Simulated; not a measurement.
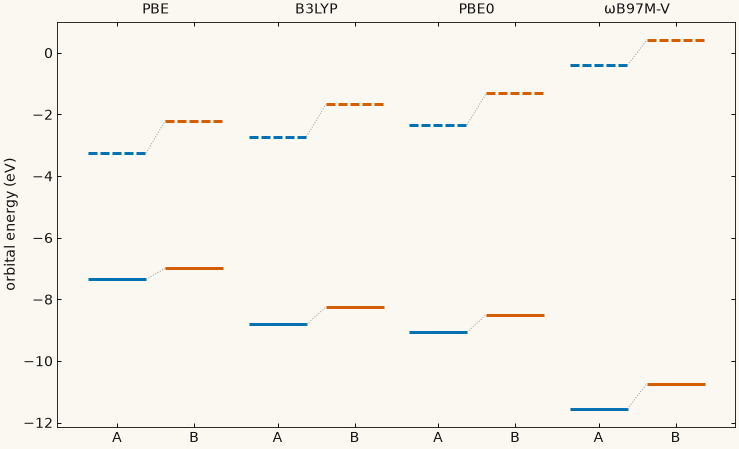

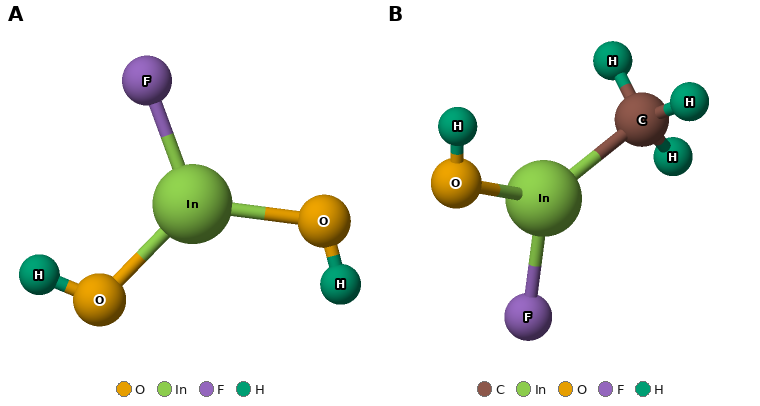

One change: A, InH₂O₂F (SMILES [OH][In]([OH])[F]), becomes B, CH₄FInO (SMILES [CH3][In]([OH])[F]). OH on In is replaced by CH₃. HOMO (solid) and LUMO (dashed) computed in def2-TZVPP at PBE0-D4/def2-TZVP geometries, both minima by their frequencies, gas phase. Empty levels above zero depend strongly on the basis.

> What does the change do to HOMO and LUMO?

PBE: the HOMO rises by 0.36 eV, the LUMO rises by 1.06 eV, and the separation goes from 4.09 to 4.79 eV. B3LYP: the HOMO rises by 0.55 eV, the LUMO rises by 1.04 eV, and the separation goes from 6.09 to 6.59 eV. PBE0: the HOMO rises by 0.58 eV, the LUMO rises by 1.02 eV, and the separation goes from 6.73 to 7.18 eV. ωB97M-V: the HOMO rises by 0.81 eV, the LUMO rises by 0.82 eV, and the separation goes from 11.15 to 11.16 eV.

> Do the functionals agree on the effect?

They agree on the direction for both levels; the HOMO shift lies between 0.36 and 0.81 eV and the LUMO shift between 0.82 and 1.06 eV, while the separations themselves differ by up to 7.1 eV between functionals.

Known limits of this run: core potentials past krypton; spin-orbit coupling is left out, and with In it can shift these values.
